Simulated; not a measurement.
# Layer-resolved density of states of Ti₂C(OH)₂ MXene monolayer

The density of states of Ti₂C(OH)₂ MXene monolayer, projected onto the atoms of each layer (PBE-D3(BJ), 18 × 18 k-points in the plane). Symbols along the top name the layers, the dashed line is the Fermi level. The brightest or darkest 1 % of values share one colour.

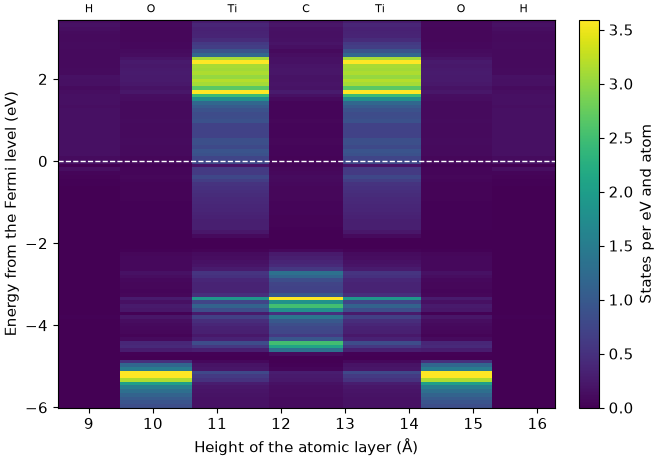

Within 1 eV of the Fermi level the Ti layers at 11.2 and 13.5 Å have the most states, 0.67 per eV and atom, and the C layer at 12.4 Å the fewest, 0.06. Only some of the empty bands were computed, so the map stops below the last of them and may lack states near its top. The sheet is a model: the run doesn't tell whether it can be made.

Measured cost: 26 s on 4 threads of Arm Neoverse V2, shared host (SCF, bands and DOS, PBE-D3(BJ), Ti2H2CO2, 7 atoms, k-mesh 18×18×1, cutoff 420 eV).
